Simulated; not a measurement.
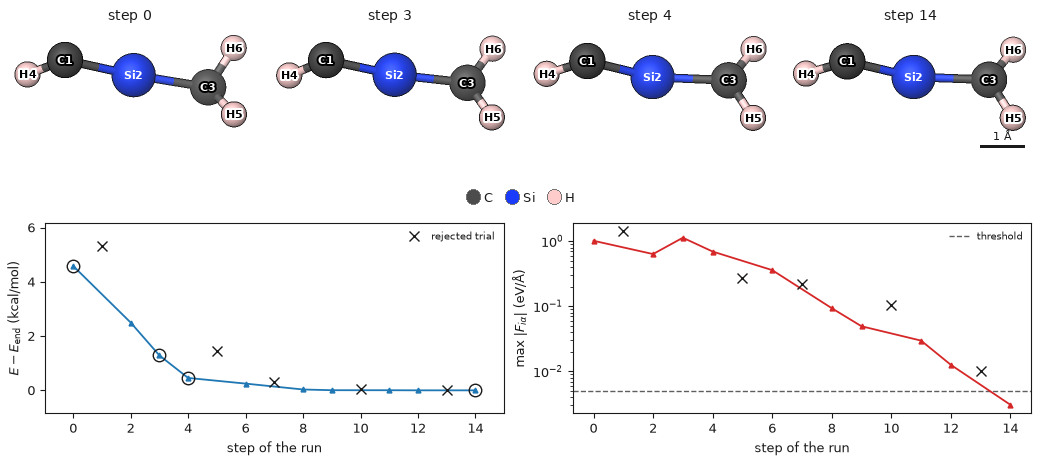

Frames of a relaxation of C₂H₃Si (charge −1), marked on the history of the run. Style: ball-and-stick. Shown at a tilt.

The calculation used RKS PBE0-D4/def2-TZVPD.

Input file:
```yaml
crystal:
  periodic: [false, false, false]
  atoms:
    - {symbol: C, position_ang: [-1.620550, -1.093090, -0.754330]}
    - {symbol: Si, position_ang: [-0.320380, -0.140900, -0.169610]}
    - {symbol: C, position_ang: [1.109740, 0.693340, 0.509750]}
    - {symbol: H, position_ang: [-2.427560, -0.575460, -1.318880]}
    - {symbol: H, position_ang: [2.094210, 0.373570, 0.116940]}
    - {symbol: H, position_ang: [1.164540, 0.742540, 1.616130]}
basis:
  gaussian: {orbitals: def2-TZVPD}
total_charge: -1
hamiltonian: {xc: pbe0, dispersion: d4}
relax: {f_tol: 0.005, max_steps: 200}
```

Command:
```bash
dft run in.yaml --threads 2 --pin off --events-out ev --progress --plain --max-ram 4352MiB
```

### What happens along the run?

The largest move after the best rigid fit is that of C3, 0.33 Å. By element the largest moves are C 0.33 Å, H 0.12 Å, Si 0.09 Å. Near-neighbour distances that change, for instance: Si2–C3 1.790 → 1.736 Å, C1–Si2 1.714 → 1.667 Å, C1–H4 1.113 → 1.089 Å. Among the angles between lasting bonds that change: C1–Si2–C3 174.0° → 159.5°, Si2–C1–H4 117.7° → 126.4°, H5–C3–H6 108.8° → 116.0°. After 9 accepted moves (14 points after the start) the energy has fallen by 4.58 kcal/mol. Largest force component: 1 eV/Å at the start, 0.0031 eV/Å at the end. The line search rejected the trial steps at points 1, 5, 7, 10, 13 of the run, counted from 0. The run took 36 s on 2 threads of Arm Neoverse V1 (shared host). From step 0 to 3: C3 moves most (0.19 Å), energy −3.29 kcal/mol. From step 3 to 4: Si2 moves most (0.15 Å), energy −0.83 kcal/mol. From step 4 to 14: C atoms move most (0.04 Å), energy −0.46 kcal/mol.

| step | E − E(0), kcal/mol | largest force component, eV/Å | note |
| --- | --- | --- | --- |
| 0 | 0.00 | 1.0155 |  |
| 1 | 0.74 | 1.4134 | rejected |
| 2 | -2.08 | 0.6347 |  |
| 3 | -3.29 | 1.1308 |  |
| 4 | -4.12 | 0.6939 |  |
| 5 | -3.15 | 0.2763 | rejected |
| 6 | -4.33 | 0.3597 |  |
| 7 | -4.29 | 0.2226 | rejected |
| 8 | -4.55 | 0.0936 |  |
| 9 | -4.58 | 0.0494 |  |
| 10 | -4.53 | 0.1034 | rejected |
| 11 | -4.58 | 0.0297 |  |
| 12 | -4.58 | 0.0126 |  |
| 13 | -4.58 | 0.0100 | rejected |
| 14 | -4.58 | 0.0031 |  |
